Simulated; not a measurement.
# Al₅Ga₃N₈: an alloy's bands

An alloy of AlN and GaN with 37.5 % of GaN (Al₅Ga₃N₈, 16 atoms in one periodic arrangement; its atoms are relaxed, its cell lies between those of the end members). It has the zinc-blende structure, where AlN and GaN usually take the wurtzite one. Each dot is a level of the alloy's cell, equal ones taken together; its area is the share that it holds at that wave vector k of the small cell. Computed with LDA (a plane-wave cutoff of 420 eV and 6 × 6 × 6 k-points). Zero is the highest filled state on the path.

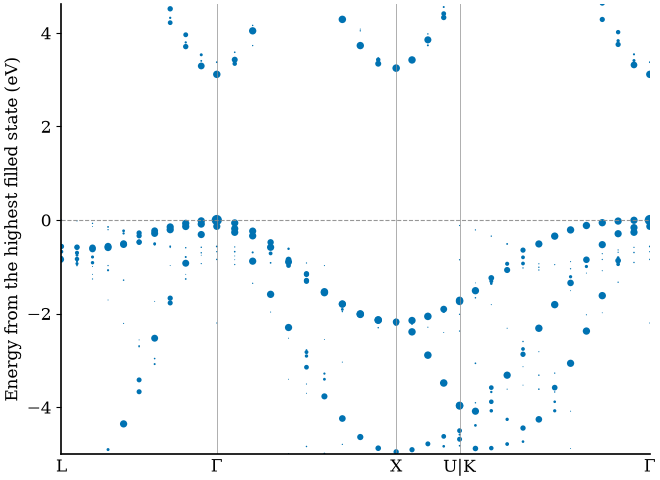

Listed are the band edges at the labelled points, among levels that hold over a fifth of a state. Levels within 0.08 eV are counted together, so the share can exceed one. Of the labelled points, Γ has the lowest empty level, at 3.11 eV.

```
point  highest filled level (eV)  small-cell states held  lowest empty level (eV)  small-cell states held 
    L                      −0.56                    0.73                     5.21                     0.25
    Γ                       0.00                    1.81                     3.11                     0.96
    X                      −2.17                    1.99                     3.25                     0.98
    U                      −1.72                    0.95                     4.91                     0.81
    K                      −1.74                    0.97                     4.84                     0.58
```

The functional lowers Γ against X, so which of the two valleys is lower can differ in the real alloy. Semilocal gaps are too small as a rule, and one small cell can't show the smooth broadening of a true random alloy. At this cell the functional itself gives a pressure of −5 GPa. Spin–orbit coupling is left out.

Measured cost: 11 s on 4 threads of Intel Xeon Platinum 8559C (Emerald Rapids), shared host (SCF, states at listed k-points and DOS, LDA, Al5Ga3N8, 16 atoms, k-mesh 6×6×6, cutoff 420 eV).
